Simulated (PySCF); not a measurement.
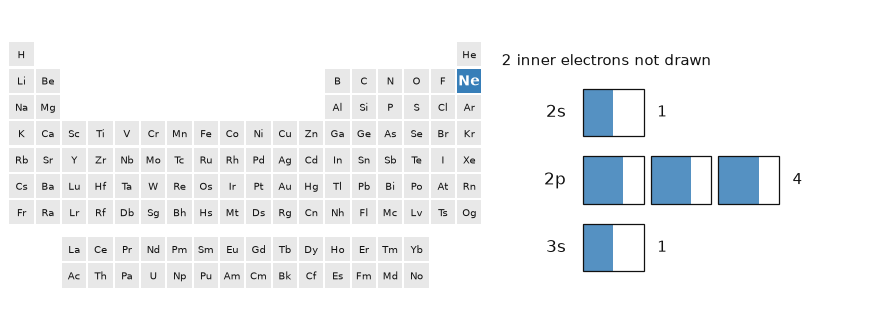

*Left, the place of neon in the periodic table; right, the outer shells of the nominal configuration: a box for each of the 2l + 1 orbitals, shaded by the share of the shell that is filled, with the electron count at the right.*

## Atomic calculation for Ne²⁺

System: Ne²⁺, configuration 1s2 2s1 2p4 3s1, multiplicity 5.
Method: unrestricted HF, aug-cc-pVTZ plus 1 even-tempered diffuse shell per l, non-relativistic, point nucleus (PySCF).

**Input**
```python
from pyscf import gto, scf, dft, mp, cc
import basis_set_exchange as bse
mol = gto.M(atom="Ne 0 0 0", charge=2, spin=4, symmetry="D2h",
            basis=gto.basis.parse(bse.get_basis("aug-cc-pVTZ", elements=["Ne"], fmt="nwchem", augment_diffuse=1)))
mf = scf.UHF(mol)
mf.irrep_nelec = {'Ag': (3, 1), 'B1u': (1, 0), 'B2u': (1, 1), 'B3u': (1, 0)}
mf.kernel()
```

The script is an equivalent of what the driver set up; the driver started from orbitals of its own, so the log can be shorter than this script's would be, and it computed the properties (radii, ⟨L²⟩, response) afterwards. It held the occupations shell by shell, which the script's counts by irreducible representation don't always enforce.

**The program's output (extracts)**
```
damping factor = 0
level_shift factor = 0
DIIS = <class 'pyscf.scf.diis.CDIIS'>
diis_start_cycle = 1
diis_space = 10
diis_damp = 0
SCF conv_tol = 1e-09
SCF conv_tol_grad = None
number electrons alpha = 6  beta = 2
cycle= 1 E= -124.152485148328  delta_E= -0.00302  |g|= 0.0189  |ddm|= 0.037
cycle= 2 E= -124.15255430489  delta_E= -6.92e-05  |g|= 0.00296  |ddm|= 0.00776
cycle= 3 E= -124.152558759283  delta_E= -4.45e-06  |g|= 0.000417  |ddm|= 0.00307
cycle= 4 E= -124.152559129212  delta_E= -3.7e-07  |g|= 0.000107  |ddm|= 0.00111
cycle= 5 E= -124.152559153902  delta_E= -2.47e-08  |g|= 5.82e-06  |ddm|= 0.000359
cycle= 6 E= -124.152559153918  delta_E= -1.59e-11  |g|= 1.21e-06  |ddm|= 1.06e-05
converged SCF energy = -124.152559153918  <S^2> = 6.0012348  2S+1 = 5.0004939
```

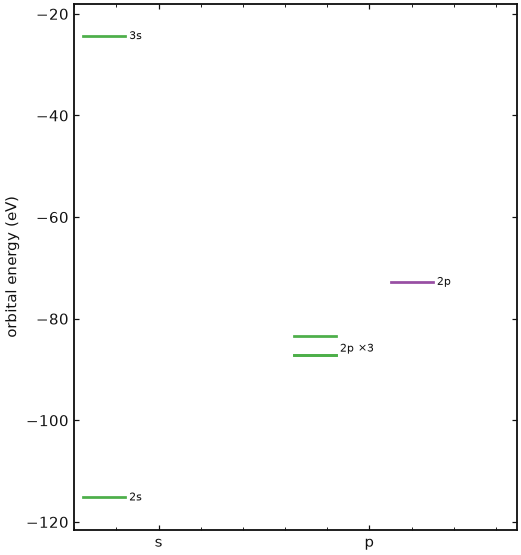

*Orbital energies of the mean field, from the top down to −115.2 eV, by angular momentum, α spin at the left of each column and β at the right; ×n counts the orbitals under one label. Empty levels that the record names by l alone aren't drawn.*

The highest filled orbital is 3s α at −24.4 eV, the lowest empty one s β at −71.2 eV.

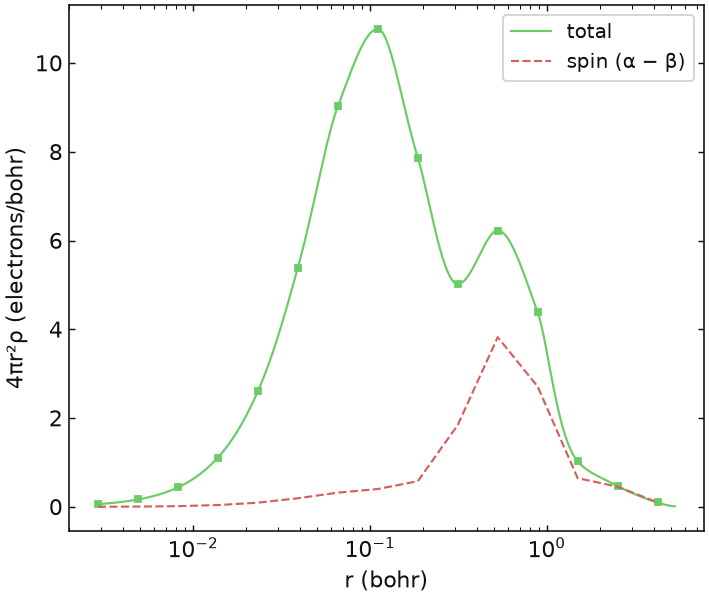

*Spherically averaged radial density 4πr²ρ of the mean field and its spin part; markers are the stored points, which are sparse, and the line is a monotone interpolation between them.*

The largest stored value is 10.8 electrons/bohr at r = 0.11 bohr. Root-mean-square radii of the shells: 1s 0.183, 2p 0.850, 2s 0.852, 3s 2.79 bohr.

**Key numbers**

| quantity | value |
| --- | --- |
| outcome | converged |
| total energy | −124.152559 hartree |
| kinetic energy | 124.134802 hartree |
| −E/T (1 by the virial theorem at the basis-set limit) | 1.0001 |
| ⟨S²⟩ | 6.001 |
| ⟨L²⟩ | 2.01 |
| SCF iterations | 6 |
| hardware | 1 CPU thread, shared host |
| CPU time | 1.9 s (integrals apart) |

**Remarks**

This is not the ground configuration of the species. Caveats: unstable response matrix: no polarizability.
